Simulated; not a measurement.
Geometry relaxation of HCl

HCl, computed with RHF-MP2, frozen core/aug-cc-pVTZ.

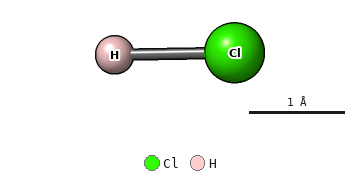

The structure as given in the input (ball-and-stick view, seen at a tilt).

Input
```yaml
crystal:
  periodic: [false, false, false]
  atoms:
    - { symbol: Cl, position_ang: [0.0, 0.0, 0.0] }
    - { symbol: H, position_ang: [1.33, 0.0, 0.0] }
basis:
  gaussian: { orbitals: aug-cc-pVTZ }
hamiltonian:
  xc: hf
output:
  forces: true
correlation:
  method: mp2
relax:
  f_tol: 0.003
  max_steps: 120
```

Hardware: 1 thread of Arm Neoverse V2, 24 GiB of memory available, shared host.

Command:
```bash
dft run input.yaml --threads 1 --pin off --max-ram 2560MiB --backend cpu --events-out ev --progress --plain --runs-dir out
```

Log
```
The last accepted step is kept in [file] (removed where the run ends without a failure and the disk answers)
Engine: dft, aarch64-unknown-linux-gnu
Functional definition: HF
  exchange = exact_x
  correlation = 0
these checks for a lower state are left out or cut short: cluster_reference
468 factors; integrals over basis functions are off by at most 5.3e-4 eV
mean field evaluation 1: about -12519.6825 eV, gradient 1.1e1 eV
mean field evaluation 2: about -12519.6824 eV, gradient 1.1e1 eV
mean field evaluation 4: about -12520.0965 eV, gradient 1.1e0 eV
mean field evaluation 8: about -12520.1044 eV, gradient 1.7e-5 eV
mean field -12520.10435398 eV, -460.1053485771 hartree, gradient 2.4e-6 eV, S^2 0.000000; 0 other end points of the search recorded, 0 dependent functions left out
5 core orbitals not correlated: weight in the atoms' cores, before any rotation towards them, 1.000 or more for the frozen orbitals, at most 0.000 for the correlated occupied ones
reference -12520.10435398 eV, -460.1053485771 hartree; 4, 4 occupied and 64, 64 virtual orbitals, 468 factors
second order -5.66227208 eV of doubles, -0.00000000 eV of singles
the calculation of the forces begins
relax step   1: F+E_penalty+E_count = -12525.76662605 eV  Δ(F+E_penalty+E_count) = +0.000e0 eV  max|allowed force component| = 1.590e0 eV/Å  Δτ_max = 0.0000 Å  (37 SCF iters, accepted)
these checks for a lower state are left out or cut short: starts, cluster_reference, orbital_swaps, neighbouring_geometries, increment
468 factors; integrals over basis functions are off by at most 5.3e-4 eV
mean field evaluation 16: about -12520.1539 eV, gradient 5.3e-3 eV
mean field -12520.15380250 eV, -460.1071657767 hartree, gradient 9.9e-7 eV, S^2 0.000000; 0 other end points of the search recorded, 0 dependent functions left out
5 core orbitals not correlated: weight in the atoms' cores, before any rotation towards them, 1.000 or more for the frozen orbitals, at most 0.000 for the correlated occupied ones
reference -12520.15380250 eV, -460.1071657767 hartree; 4, 4 occupied and 64, 64 virtual orbitals, 468 factors
second order -5.65247103 eV of doubles, -0.00000000 eV of singles
the calculation of the forces begins
relax step   2: F+E_penalty+E_count = -12525.80627353 eV  Δ(F+E_penalty+E_count) = -3.965e-2 eV  max|allowed force component| = 6.362e-1 eV/Å  Δτ_max = 0.0176 Å  (34 SCF iters, accepted)
these checks for a lower state are left out or cut short: starts, cluster_reference, orbital_swaps, neighbouring_geometries, increment
468 factors; integrals over basis functions are off by at most 5.3e-4 eV
mean field evaluation 32: about -12520.1660 eV, gradient 8.0e-7 eV
mean field -12520.16597029 eV, -460.1076129348 hartree, gradient 8.0e-7 eV, S^2 0.000000; 0 other end points of the search recorded, 0 dependent functions left out
5 core orbitals not correlated: weight in the atoms' cores, before any rotation towards them, 1.000 or more for the frozen orbitals, at most 0.000 for the correlated occupied ones
reference -12520.16597029 eV, -460.1076129348 hartree; 4, 4 occupied and 64, 64 virtual orbitals, 468 factors
second order -5.64676694 eV of doubles, -0.00000000 eV of singles
the calculation of the forces begins
relax step   3: F+E_penalty+E_count = -12525.81273723 eV  Δ(F+E_penalty+E_count) = -6.464e-3 eV  max|allowed force component| = 6.160e-2 eV/Å  Δτ_max = 0.0110 Å  (33 SCF iters, accepted)
these checks for a lower state are left out or cut short: starts, cluster_reference, orbital_swaps, neighbouring_geometries, increment
468 factors; integrals over basis functions are off by at most 5.3e-4 eV
mean field -12520.16541518 eV, -460.1075925350 hartree, gradient 2.3e-6 eV, S^2 0.000000; 0 other end points of the search recorded, 0 dependent functions left out
5 core orbitals not correlated: weight in the atoms' cores, before any rotation towards them, 1.000 or more for the frozen orbitals, at most 0.000 for the correlated occupied ones
reference -12520.16541518 eV, -460.1075925350 hartree; 4, 4 occupied and 64, 64 virtual orbitals, 468 factors
second order -5.64737329 eV of doubles, -0.00000000 eV of singles
the calculation of the forces begins
relax step   4: F+E_penalty+E_count = -12525.81278847 eV  Δ(F+E_penalty+E_count) = -5.124e-5 eV  max|allowed force component| = 1.866e-2 eV/Å  Δτ_max = 0.0012 Å  (27 SCF iters, accepted)
these checks for a lower state are left out or cut short: starts, cluster_reference, orbital_swaps, neighbouring_geometries, increment
468 factors; integrals over basis functions are off by at most 5.3e-4 eV
mean field -12520.16556233 eV, -460.1075979427 hartree, gradient 9.4e-6 eV, S^2 0.000000; 0 other end points of the search recorded, 0 dependent functions left out
5 core orbitals not correlated: weight in the atoms' cores, before any rotation towards them, 1.000 or more for the frozen orbitals, at most 0.000 for the correlated occupied ones
reference -12520.16556233 eV, -460.1075979427 hartree; 4, 4 occupied and 64, 64 virtual orbitals, 468 factors
second order -5.64723134 eV of doubles, -0.00000000 eV of singles
the calculation of the forces begins
relax step   5: F+E_penalty+E_count = -12525.81279367 eV  Δ(F+E_penalty+E_count) = -5.202e-6 eV  max|allowed force component| = 1.420e-5 eV/Å  Δτ_max = 0.0003 Å  (22 SCF iters, accepted)
these checks for a lower state are left out or cut short: cluster_reference
468 factors; integrals over basis functions are off by at most 5.3e-4 eV
mean field evaluation 64: about -12520.1656 eV, gradient 9.4e-6 eV
```

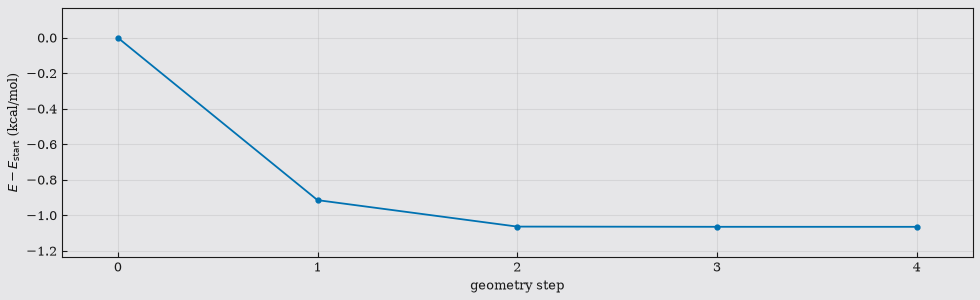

Progress of the relaxation, step by step (the first geometry is step 0 here and step 1 in the log).

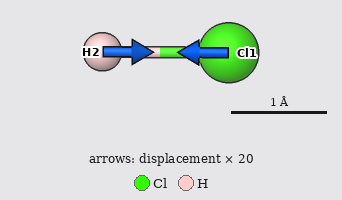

The starting structure with the displacements as blue arrows, magnified 20 times (ball-and-stick view, seen at a tilt). The two geometries are laid on each other by the best rigid fit. Over 4 geometry steps the energy falls by 1.06 kcal/mol. The largest force component goes from 1.6 to under 0.0001 eV/Å. The largest moves after the best rigid fit, 0.028 Å, are those of Cl1 and H2. By element the largest moves are Cl 0.028 Å, H 0.028 Å. Among the contacts that change: Cl1–H2 1.330 → 1.275 Å. (Atoms are counted from 1 in the order of the input.)

```
mean field -12520.16556233 eV, -460.1075979427 hartree, gradient 9.4e-6 eV, S^2 0.000000; 1 other end points of the search recorded, 0 dependent functions left out
5 core orbitals not correlated: weight in the atoms' cores, before any rotation towards them, 1.000 or more for the frozen orbitals, at most 0.000 for the correlated occupied ones
reference -12520.16556233 eV, -460.1075979427 hartree; 4, 4 occupied and 64, 64 virtual orbitals, 468 factors
second order -5.64723134 eV of doubles, -0.00000000 eV of singles
the calculation of the forces begins
Total energy: -12525.81279367 eV, -460.3151298666 hartree
Atom 0 at     0.027629     0.000000    -0.000000 Å, force     0.000014     0.000000     0.000000 eV/Å
Atom 1 at     1.302371    -0.000000     0.000000 Å, force    -0.000014    -0.000000    -0.000000 eV/Å
Dipole moment:     0.232142     0.000000     0.000000 e Å
Checks for a lower state left out: cluster_reference
```

Trajectory as extended XYZ (Å, eV, eV/Å), 5 frames, from step=1 to step=5
```
2
Properties=species:S:1:pos:R:3:forces:R:3 step=1 energy=-12525.76663
Cl    0.0000    0.0000    0.0000    1.5896   0.0000   0.0000
H     1.3300    0.0000    0.0000   -1.5896   0.0000   0.0000
2
Properties=species:S:1:pos:R:3:forces:R:3 step=2 energy=-12525.80627
Cl    0.0176    0.0000    0.0000    0.6362   0.0000   0.0000
H     1.3124    0.0000    0.0000   -0.6362   0.0000   0.0000
2
Properties=species:S:1:pos:R:3:forces:R:3 step=3 energy=-12525.81274
Cl    0.0285    0.0000    0.0000   -0.0616   0.0000   0.0000
H     1.3015    0.0000    0.0000    0.0616   0.0000   0.0000
2
Properties=species:S:1:pos:R:3:forces:R:3 step=4 energy=-12525.81279
Cl    0.0273    0.0000    0.0000    0.0187   0.0000   0.0000
H     1.3027    0.0000    0.0000   -0.0187   0.0000   0.0000
2
Properties=species:S:1:pos:R:3:forces:R:3 step=5 energy=-12525.81279
Cl    0.0276    0.0000    0.0000    0.0000   0.0000   0.0000
H     1.3024    0.0000    0.0000    0.0000   0.0000   0.0000
```

Key numbers

| quantity | value |
| --- | --- |
| outcome | converged |
| total energy | −12525.8128 eV |
| mean-field energy | −12520.1656 eV |
| largest force (length of the vector) at the end | under 0.001 eV/Å |
| wall time | 3.1 s |
| peak memory | 0.11 GiB |
